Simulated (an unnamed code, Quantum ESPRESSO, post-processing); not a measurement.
# Thickness dependence of 2H-CrSe2, part 9 of 9

What does each added layer of 2H-CrSe2 bring in screening, and what does it do to the gap?

Quantum ESPRESSO 7.5; plane-wave DFT, PBE, GBRV ultrasoft pseudopotentials; geometry by the unnamed code with PAW datasets.

So far. Step 14 (Band structure, 2 layers: no field): Along this path the valence top lies at Γ and the conduction bottom at K. Step 20 (Electrostatic potential, 3 layers): The slope in the vacuum is 0.100 eV/Å for an applied 0.10 V/Å, as it should be.

## Step 21: Band structure, 3 layers: no field

n3.f0.bands.in

```
&control
  prefix = 'n3.f0.bands'
  outdir = './out'
  pseudo_dir = './pseudo'
  calculation = 'bands'
  tefield = .true.
  dipfield = .true.
/
&system
  ibrav = 0
  nat = 9
  ntyp = 2
  ecutwfc = 40
  ecutrho = 200
  occupations = 'smearing'
  smearing = 'fd'
  degauss = 0.004
  edir = 3
  emaxpos = 0.97
  eopreg = 0.04
  eamp = 0.0
  nbnd = 43
/
&electrons
  conv_thr = 1e-07
  mixing_beta = 0.4
  electron_maxstep = 120
  mixing_mode = 'local-TF'
/
ATOMIC_SPECIES
  Se  78.9710  se_pbe_v1.uspp.F.UPF
  Cr  51.9961  cr_pbe_v1.5.uspp.F.UPF
CELL_PARAMETERS angstrom
  3.17164928769214 -0.00000000000000 0.00000000000000
  -1.58582464384607 2.74672885503621 -0.00000000000000
  0.00000000000000 -0.00000000000000 33.40617540120000
ATOMIC_POSITIONS crystal
  Se  0.333333333333 0.666666666667 0.265482455985
  Cr  0.000000000000 -0.000000000000 0.312572959842
  Se  0.333333333333 0.666666666667 0.359634748152
  Se  -0.000000000000 -0.000000000000 0.452971727244
  Cr  0.333333333333 0.666666666667 0.499999392602
  Se  -0.000000000000 -0.000000000000 0.547027063287
  Se  0.333333333333 0.666666666667 0.640365882811
  Cr  0.000000000000 -0.000000000000 0.687427641928
  Se  0.333333333333 0.666666666667 0.734518128148
K_POINTS crystal_b
4
  0.0000000000 0.0000000000 0.0000000000 12
  0.5000000000 0.0000000000 0.0000000000 12
  0.3333333333 0.3333333333 0.0000000000 12
  0.0000000000 0.0000000000 0.0000000000 1
```

Run with:

```
$ cp -r out/n3.f0.save out/n3.f0.bands.save
$ cp out/n3.f0.xml out/n3.f0.bands.xml
$ OMP_NUM_THREADS=1 mpirun -n 4 pw.x -nk 4 -in n3.f0.bands.in > n3.f0.bands.out
```

The log of the run:

```text
[banner, memory and clock lines left out]
Program PWSCF v.7.5 starts

          URL

     Presently no symmetry can be used with electric field

     Atomic positions and unit cell read from directory:
     ./out/n3.f0.bands.save/

     G-vector sticks info

     bravais-lattice index     =            0
     lattice parameter (alat)  =       5.9935  a.u.
     unit-cell volume          =    1963.9223 (a.u.)^3
     number of atoms/cell      =            9
     number of atomic types    =            2
     number of electrons       =        78.00
     number of Kohn-Sham states=           43
     kinetic-energy cutoff     =      40.0000  Ry
     charge density cutoff     =     200.0000  Ry
     Exchange-correlation=  SLA  PW   PBX  PBC
                           (   1   4   3   4   0   0   0)

     celldm(1)=   5.993549  celldm(2)=   0.000000  celldm(3)=   0.000000
     celldm(4)=   0.000000  celldm(5)=   0.000000  celldm(6)=   0.000000

     crystal axes: (cart. coord. in units of alat)
               a(1) = (   1.000000  -0.000000   0.000000 )
               a(2) = (  -0.500000   0.866025  -0.000000 )
               a(3) = (   0.000000  -0.000000  10.532746 )

     reciprocal axes: (cart. coord. in units 2 pi/alat)
               b(1) = (  1.000000  0.577350  0.000000 )
               b(2) = (  0.000000  1.154701  0.000000 )
               b(3) = (  0.000000  0.000000  0.094942 )

     PseudoPot. # 1 for Se read from file:
     ./pseudo/se_pbe_v1.uspp.F.UPF
     Pseudo is Ultrasoft + core correction, Zval =  6.0
     Generated by new atomic code, or converted to UPF format
     Using radial grid of  877 points,  6 beta functions with:
                l(1) =   0
                l(2) =   0
                l(3) =   1
                l(4) =   1
                l(5) =   2
                l(6) =   2
     Q(r) pseudized with  8 coefficients,  rinner =    1.300   1.300   1.300
                                                       1.300   1.300

     PseudoPot. # 2 for Cr read from file:
     ./pseudo/cr_pbe_v1.5.uspp.F.UPF
     Pseudo is Ultrasoft + core correction, Zval = 14.0
     Generated by new atomic code, or converted to UPF format
     Using radial grid of  857 points,  6 beta functions with:
                l(1) =   0
                l(2) =   0
                l(3) =   1
                l(4) =   1
                l(5) =   2
                l(6) =   2
     Q(r) pseudized with  8 coefficients,  rinner =    0.950   0.950   0.950
                                                       0.950   0.950

     atomic species   valence    mass     pseudopotential
     Se                6.00    78.97100     Se( 1.00)
     Cr               14.00    51.99610     Cr( 1.00)

     No symmetry found

   Cartesian axes

     site n.     atom                  positions (alat units)
         1        Se     tau(   1) = (  -0.0000000   0.5773503   2.7962592  )
         2        Cr     tau(   2) = (   0.0000000  -0.0000000   3.2922515  )
         3        Se     tau(   3) = (  -0.0000000   0.5773503   3.7879413  )
         4        Se     tau(   4) = (   0.0000000   0.0000000   4.7710360  )
         5        Cr     tau(   5) = (  -0.0000000   0.5773503   5.2663665  )
         6        Se     tau(   6) = (   0.0000000   0.0000000   5.7616969  )
         7        Se     tau(   7) = (  -0.0000000   0.5773503   6.7448110  )
         8        Cr     tau(   8) = (   0.0000000  -0.0000000   7.2405005  )
         9        Se     tau(   9) = (  -0.0000000   0.5773503   7.7364927  )

     number of k points=    37  Fermi-Dirac smearing, width (Ry)=  0.0040
                       cart. coord. in units 2pi/alat
        k(    1) = (   0.0000000   0.0000000   0.0000000), wk =   0.0540541
        k(    2) = (   0.0416667   0.0240563   0.0000000), wk =   0.0540541
        k(    3) = (   0.0833333   0.0481125   0.0000000), wk =   0.0540541
        k(    4) = (   0.1250000   0.0721688   0.0000000), wk =   0.0540541
        k(    5) = (   0.1666667   0.0962250   0.0000000), wk =   0.0540541
        k(    6) = (   0.2083333   0.1202813   0.0000000), wk =   0.0540541
        k(    7) = (   0.2500000   0.1443376   0.0000000), wk =   0.0540541
        k(    8) = (   0.2916667   0.1683938   0.0000000), wk =   0.0540541
        k(    9) = (   0.3333333   0.1924501   0.0000000), wk =   0.0540541
        k(   10) = (   0.3750000   0.2165064   0.0000000), wk =   0.0540541
        k(   11) = (   0.4166667   0.2405626   0.0000000), wk =   0.0540541
        k(   12) = (   0.4583333   0.2646189   0.0000000), wk =   0.0540541
        k(   13) = (   0.5000000   0.2886751   0.0000000), wk =   0.0540541
        k(   14) = (   0.4861111   0.3127314   0.0000000), wk =   0.0540541
        k(   15) = (   0.4722222   0.3367877   0.0000000), wk =   0.0540541
        k(   16) = (   0.4583333   0.3608439   0.0000000), wk =   0.0540541
        k(   17) = (   0.4444444   0.3849002   0.0000000), wk =   0.0540541
        k(   18) = (   0.4305556   0.4089564   0.0000000), wk =   0.0540541
        k(   19) = (   0.4166667   0.4330127   0.0000000), wk =   0.0540541
        k(   20) = (   0.4027778   0.4570690   0.0000000), wk =   0.0540541
        k(   21) = (   0.3888889   0.4811252   0.0000000), wk =   0.0540541
        k(   22) = (   0.3750000   0.5051815   0.0000000), wk =   0.0540541
        k(   23) = (   0.3611111   0.5292377   0.0000000), wk =   0.0540541
        k(   24) = (   0.3472222   0.5532940   0.0000000), wk =   0.0540541
        k(   25) = (   0.3333333   0.5773503   0.0000000), wk =   0.0540541
        k(   26) = (   0.3055556   0.5292377   0.0000000), wk =   0.0540541
        k(   27) = (   0.2777778   0.4811252   0.0000000), wk =   0.0540541
        k(   28) = (   0.2500000   0.4330127   0.0000000), wk =   0.0540541
        k(   29) = (   0.2222222   0.3849002   0.0000000), wk =   0.0540541
        k(   30) = (   0.1944444   0.3367877   0.0000000), wk =   0.0540541
        k(   31) = (   0.1666667   0.2886751   0.0000000), wk =   0.0540541
        k(   32) = (   0.1388889   0.2405626   0.0000000), wk =   0.0540541
        k(   33) = (   0.1111111   0.1924501   0.0000000), wk =   0.0540541
        k(   34) = (   0.0833333   0.1443376   0.0000000), wk =   0.0540541
        k(   35) = (   0.0555556   0.0962250   0.0000000), wk =   0.0540541
        k(   36) = (   0.0277778   0.0481125   0.0000000), wk =   0.0540541
        k(   37) = (   0.0000000   0.0000000   0.0000000), wk =   0.0540541

     Dense  grid:    94071 G-vectors     FFT dimensions: (  27,  27, 288)

     Smooth grid:    66807 G-vectors     FFT dimensions: (  25,  25, 256)

     Check: negative core charge=   -0.000002

     The potential is recalculated from file :
[...]
4.1880   4.2003   4.7558

          k = 0.3889 0.4811 0.0000 (  8468 PWs)   bands (ev):

   -68.3017 -68.2979 -68.2976 -39.6996 -39.6940 -39.6937 -39.6856 -39.6830
   -39.6827 -39.6675 -39.6618 -39.6615  -9.3421  -9.2982  -9.2808  -8.7692
    -8.7214  -8.7024  -2.4173  -2.3263  -2.2791  -1.7933  -1.7215  -1.6780
    -0.6781  -0.5286  -0.3982  -0.2319  -0.2152  -0.0438   0.0419   0.1843
     0.2149   1.4953   1.5095   1.5713   3.0218   3.0847   3.1314   4.1256
     4.1471   4.1559   4.8149

          k = 0.3750 0.5052 0.0000 (  8486 PWs)   bands (ev):

   -68.3016 -68.2977 -68.2974 -39.6968 -39.6912 -39.6909 -39.6853 -39.6828
   -39.6825 -39.6718 -39.6661 -39.6658  -9.2988  -9.2592  -9.2468  -8.7315
    -8.6892  -8.6753  -2.2438  -2.1579  -2.1173  -1.7516  -1.6691  -1.6130
    -0.7719  -0.7096  -0.6884  -0.4380  -0.3773  -0.1884  -0.1058   0.0846
     0.1094   1.4929   1.4978   1.5539   3.0675   3.1268   3.1729   4.0870
     4.1046   4.1103   4.7405

          k = 0.3611 0.5292 0.0000 (  8480 PWs)   bands (ev):

   -68.3015 -68.2977 -68.2973 -39.6940 -39.6883 -39.6880 -39.6851 -39.6826
   -39.6823 -39.6758 -39.6702 -39.6699  -9.2616  -9.2267  -9.2196  -8.6989
    -8.6626  -8.6544  -2.0550  -1.9773  -1.9457  -1.7209  -1.6303  -1.5601
    -1.0264  -0.9520  -0.9490  -0.5517  -0.4938  -0.3017  -0.1535   0.0371
     0.0567   1.4868   1.4901   1.5370   3.1079   3.1648   3.2105   4.0517
     4.0656   4.0685   4.6803

          k = 0.3472 0.5533 0.0000 (  8492 PWs)   bands (ev):

   -68.3015 -68.2976 -68.2973 -39.6915 -39.6858 -39.6856 -39.6850 -39.6824
   -39.6822 -39.6791 -39.6735 -39.6732  -9.2348  -9.2044  -9.2021  -8.6752
    -8.6446  -8.6418  -1.8584  -1.8018  -1.7795  -1.6986  -1.6162  -1.5297
    -1.2997  -1.1999  -1.1565  -0.6124  -0.5566  -0.3730  -0.1630   0.0184
     0.0322   1.4786   1.4876   1.5243   3.1371   3.1927   3.2385   4.0261
     4.0370   4.0373   4.6465

          k = 0.3333 0.5774 0.0000 (  8496 PWs)   bands (ev):

   -68.3014 -68.2976 -68.2973 -39.6904 -39.6850 -39.6847 -39.6844 -39.6824
   -39.6821 -39.6805 -39.6749 -39.6746  -9.2243  -9.1961  -9.1960  -8.6657
    -8.6380  -8.6379  -1.7304  -1.7166  -1.6789  -1.6562  -1.6528  -1.5274
    -1.4429  -1.3294  -1.2613  -0.6316  -0.5754  -0.3967  -0.1627   0.0142
     0.0251   1.4753   1.4862   1.5195   3.1481   3.2033   3.2493   4.0169
     4.0248   4.0262   4.6363

          k = 0.3056 0.5292 0.0000 (  8484 PWs)   bands (ev):

   -68.3015 -68.2977 -68.2974 -39.6933 -39.6876 -39.6873 -39.6852 -39.6826
   -39.6823 -39.6763 -39.6707 -39.6704  -9.2732  -9.2359  -9.2260  -8.7087
    -8.6690  -8.6574  -1.9896  -1.9194  -1.8978  -1.6939  -1.6011  -1.5264
    -1.0802  -0.9862  -0.9627  -0.5807  -0.5251  -0.3174  -0.1756   0.0244
     0.0499   1.4926   1.5000   1.5387   3.1033   3.1581   3.2023   4.0535
     4.0722   4.0792   4.6657

          k = 0.2778 0.4811 0.0000 (  8460 PWs)   bands (ev):

   -68.3019 -68.2980 -68.2977 -39.6960 -39.6903 -39.6900 -39.6859 -39.6833
   -39.6830 -39.6692 -39.6636 -39.6633  -9.4207  -9.3666  -9.3371  -8.8317
    -8.7691  -8.7363  -2.1457  -2.0698  -2.0472  -1.6136  -1.5297  -1.4715
    -0.6217  -0.5284  -0.5093  -0.4731  -0.4089  -0.1704  -0.1494   0.0723
     0.1178   1.5534   1.5587   1.5968   2.9985   3.0489   3.0864   4.1417
     4.1841   4.2080   4.7032

          k = 0.2500 0.4330 0.0000 (  8432 PWs)   bands (ev):

   -68.3025 -68.2986 -68.2983 -39.6957 -39.6900 -39.6897 -39.6871 -39.6845
   -39.6842 -39.6618 -39.6562 -39.6559  -9.6585  -9.5881  -9.5381  -9.0253
    -8.9380  -8.8830  -2.1078  -2.0244  -2.0012  -1.4099  -1.3374  -1.2853
    -0.6413  -0.5160  -0.3227  -0.0387   0.0497   0.1088   0.1153   0.2257
     0.2583   1.6635   1.6657   1.7026   2.8904   2.9304   2.9563   4.2137
     4.3089   4.3513   4.4810

          k = 0.2222 0.3849 0.0000 (  8402 PWs)   bands (ev):

   -68.3033 -68.2995 -68.2991 -39.6920 -39.6888 -39.6863 -39.6862 -39.6860
   -39.6859 -39.6547 -39.6491 -39.6488  -9.9636  -9.8796  -9.8121  -9.2718
    -9.1615  -9.0860  -1.9260  -1.8081  -1.7695  -1.1054  -1.0526  -0.9591
    -0.7759  -0.5970  -0.3813   0.1127   0.3499   0.4426   0.6144   0.6455
     0.6733   1.7865   1.8133   1.8753   2.8065   2.8338   2.8471   4.1665
     4.3507   4.4279   4.4455

          k = 0.1944 0.3368 0.0000 (  8374 PWs)   bands (ev):

   -68.3044 -68.3005 -68.3002 -39.6909 -39.6883 -39.6881 -39.6850 -39.6793
   -39.6790 -39.6480 -39.6424 -39.6421 -10.3041 -10.2096 -10.1289  -9.5470
    -9.4169  -9.3239  -1.7709  -1.5252  -1.4000  -0.9457  -0.9146  -0.6508
    -0.5485  -0.4388  -0.3861   0.2773   0.5400   0.6797   1.1228   1.1467
     1.1526   1.9048   1.9779   2.0896   2.7398   2.7590   2.7647   4.1219
     4.2965   4.4829   4.5027

          k = 0.1667 0.2887 0.0000 (  8364 PWs)   bands (ev):

   -68.3056 -68.3017 -68.3014 -39.6934 -39.6908 -39.6905 -39.6753 -39.6697
   -39.6694 -39.6421 -39.6365 -39.6362 -10.6490 -10.5468 -10.4568  -9.8267
    -9.6806  -9.5731  -1.8873  -1.4987  -1.0802  -0.6771  -0.6737  -0.6216
    -0.1468   0.0515   0.0692   0.5219   0.7578   0.9311   1.5196   1.5432
     1.5433   2.0078   2.1259   2.3078   2.6906   2.7119   2.7155   4.2059
     4.3673   4.5792   4.6456

          k = 0.1389 0.2406 0.0000 (  8370 PWs)   bands (ev):

   -68.3069 -68.3030 -68.3027 -39.6959 -39.6933 -39.6931 -39.6641 -39.6585
   -39.6582 -39.6369 -39.6314 -39.6311 -10.9733 -10.8657 -10.7694 -10.0907
    -9.9320  -9.8130  -2.1521  -1.7201  -1.2081  -0.2221  -0.1810  -0.1518
     0.1203   0.5066   0.6179   0.9322   1.0582   1.2167   1.7377   1.7603
     1.7610   2.0902   2.2322   2.4869   2.6922   2.7533   2.7590   4.4092
     4.5373   4.7096   4.7616

          k = 0.1111 0.1925 0.0000 (  8358 PWs)   bands (ev):

   -68.3081 -68.3042 -68.3039 -39.6984 -39.6958 -39.6955 -39.6524 -39.6468
   -39.6465 -39.6327 -39.6271 -39.6268 -11.2586 -11.1472 -11.0468 -10.3235
   -10.1553 -10.0272  -2.4277  -1.9745  -1.4423   0.2427   0.3248   0.3686
     0.3790   0.8114   1.0923   1.4218   1.4742   1.5584   1.7712   1.7936
     1.7940   2.1583   2.2887   2.5825   2.7447   2.9200   2.9291   4.7217
     4.7995   4.8942   4.9038

          k = 0.0833 0.1443 0.0000 (  8334 PWs)   bands (ev):

   -68.3092 -68.3053 -68.3050 -39.7006 -39.6980 -39.6978 -39.6415 -39.6360
   -39.6357 -39.6294 -39.6238 -39.6235 -11.4918 -11.3779 -11.2749 -10.5140
   -10.3388 -10.2042  -2.6667  -2.2003  -1.6574   0.3136   0.8256   0.8597
     0.8673   1.0079   1.4550   1.7081   1.7290   1.7340   1.8482   1.8791
     1.9096   2.2215   2.3130   2.6035   2.7904   3.1036   3.1364   5.1493
     5.1716   5.1992   5.1996

          k = 0.0556 0.0962 0.0000 (  8302 PWs)   bands (ev):

   -68.3101 -68.3062 -68.3059 -39.7024 -39.6998 -39.6995 -39.6328 -39.6272
   -39.6270 -39.6269 -39.6215 -39.6212 -11.6640 -11.5485 -11.4440 -10.6549
   -10.4749 -10.3356  -2.8481  -2.3737  -1.8246   0.3458   1.1269   1.2340
     1.2507   1.2551   1.6365   1.6567   1.6590   1.7547   2.1309   2.1546
     2.1678   2.2823   2.3268   2.5562   2.8043   3.2156   3.2952   5.5931
     5.5965   5.6062   5.6581

          k = 0.0278 0.0481 0.0000 (  8266 PWs)   bands (ev):

   -68.3106 -68.3067 -68.3064 -39.7035 -39.7009 -39.7006 -39.6271 -39.6256
   -39.6215 -39.6213 -39.6200 -39.6198 -11.7694 -11.6530 -11.5478 -10.7411
   -10.5584 -10.4164  -2.9608  -2.4820  -1.9297   0.3587   1.2103   1.4793
     1.4989   1.5010   1.5831   1.6029   1.6047   2.0147   2.2804   2.3016
     2.3089   2.3303   2.3396   2.4461   2.7995   3.2523   3.3812   5.9305
     5.9610   5.9970   6.0613

          k = 0.0000 0.0000 0.0000 (  8263 PWs)   bands (ev):

   -68.3108 -68.3069 -68.3066 -39.7039 -39.7013 -39.7010 -39.6251 -39.6251
   -39.6196 -39.6196 -39.6193 -39.6193 -11.8049 -11.6883 -11.5827 -10.7702
   -10.5865 -10.4437  -2.9990  -2.5187  -1.9655   0.3619   1.2368   1.5639
     1.5639   1.5837   1.5837   1.5852   1.5852   2.1827   2.3254   2.3254
     2.3459   2.3459   2.3523   2.3523   2.7951   3.2570   3.4068   6.0808
     6.0808   6.1166   6.1166

     XML data file, pseudopotentials, collected wavefunctions

[key lines of the parts left out:]
Dipole field         -0.0000 Ry au,
```

Read from the output:

| Property | Result |
| --- | --- |
| dipole along the normal | -2.08e-5 e·Å |
| valence top, on the run's zero | 3.407 eV |
| conduction bottom, on the run's zero | 4.017 eV |
| gap by band count | 0.6102 eV |

Band numbers count within the set of bands kept for display. The electronic bands at the labelled points (eV, zero at the highest filled level of the SCF mesh; v1 is the highest filled band, c1 the lowest empty one):

```csv
point,v4,v3,v2,v1,c1,c2,c3,c4
Γ,-1.05,-0.61,-0.15,0.00,2.67,2.67,2.71,2.71
M,-0.95,-0.92,-0.85,-0.79,0.82,0.84,0.86,1.02
K,-1.89,-0.26,-0.20,-0.16,0.61,0.62,0.62,1.23
Γ,-1.05,-0.61,-0.15,0.00,2.67,2.67,2.71,2.71
```

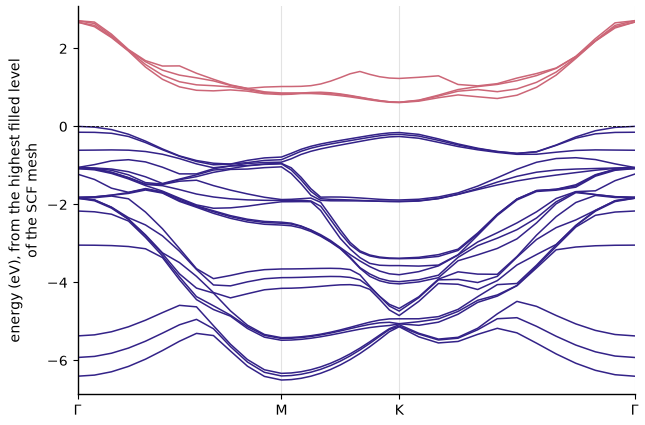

Electronic bands along the path; lines of filled and empty bands in two colours.

Along this path the valence top lies at Γ and the conduction bottom at K.

## Step 22: Polarisability from the dipole between 0 and 0.1 V/A, 3 layers

This step gave:

- polarisability a cell: 11.64 Å³
- sheet polarisability 4πα/A: 16.79 Å

The change of the potential energy, second field less first by z:

```csv
z (Å),"change of the potential energy, second field less first (eV)"
0.0,-0.414
2.5,-0.579
5.0,-0.329
7.5,-0.102
10.0,-0.0638
12.5,-0.0537
15.0,-0.00410
17.5,0.00214
20.0,0.0361
22.5,0.0605
25.0,0.0722
27.5,0.243
30.0,0.492
32.5,0.622
```

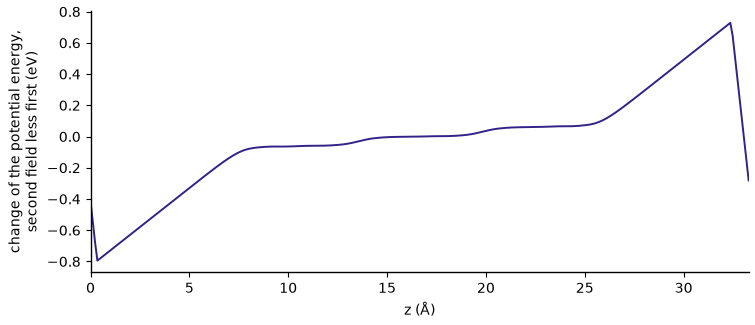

Change of the potential energy, second field less first against z.

## Step 23: The series side by side

All levels:

```csv
level,sheet polarisability (Å),gap without a field (eV),vacuum over the valence top of the mesh (eV)
1 layer,5.477,0.759,5.26
2 layers,11.14,0.6754,5.076
3 layers,16.79,0.6102,5.019
```

## Step 24: Worked from the printed numbers

From 2 to 3 layers, over the growth of the distance between the outermost mean planes: (16.793 − 11.139) Å / 6.248 Å = 0.905 = 1 − 1/ε, so ε = 10.5.

## Step 25: Results

| Quantity | Value |
| --- | --- |
| 4πα/A of 1 layer | 5.48 Å |
| gap along the path, 1 layer | 0.76 eV |
| Kohn-Sham ionisation potential, 1 layer | 5.26 eV |
| 4πα/A of 2 layers | 11.14 Å |
| gap along the path, 2 layers | 0.68 eV |
| Kohn-Sham ionisation potential, 2 layers | 5.08 eV |
| 4πα/A of 3 layers | 16.79 Å |
| gap along the path, 3 layers | 0.61 eV |
| Kohn-Sham ionisation potential, 3 layers | 5.02 eV |

**Reading.** The sheet polarisability 4πα/A grows as 5.48, 11.14 and 16.79 Å for 1, 2 and 3 layers (PBE, GBRV ultrasoft). The last layer adds 6.25 Å between the outermost mean planes and 5.65 Å of 4πα/A; 1 − 1/ε = 0.905 gives ε = 10.5 along the normal for the stacked crystal at this spacing. The gap runs 0.76, 0.68 and 0.61 eV, falling with each layer as bands that reach between the layers split. The single layer was relaxed under plain PBE (a = 3.210 Å), the stacks with a dispersion correction (a = 3.172 Å for two layers), so the first step mixes stacking with a strain of -1.2 %. The nearest atoms of neighbouring layers lie 3.62 Å apart. With 1 − 1/ε so near one, ε is touchy: 0.1 Å more spacing would give ε = 9.2. On the path the edges lie as follows: K to K for 1, Γ to K for 2 and Γ to K for 3 (valence top to conduction bottom, by number of layers). One stacking was chosen. The ions are clamped in the field. Semilocal gaps are too small and shrink less with thickness than quasiparticle gaps, which also feel the screening by neighbours. Spin-orbit coupling is left out; depending on the atoms that carry the levels of interest, it can split and shift them by tens to hundreds of meV. The runs have no spin polarisation, although Cr can carry a moment.

[Logs are printed without paths, hosts, clocks, repeated set-up lines and the standing remarks that a program may print on its own settings, such as how far it seeks lower states.]

[Hosts, paths, dates, database ids (printed as entryN), source tags and the programs' standing remarks are cut or masked in the printed files.]

[Maps of the electrostatic potential energy from the unnamed code leave out the sawtooth potential of an applied field or a dipole correction, so their vacuum need not be flat; planar profiles and work functions include it.]
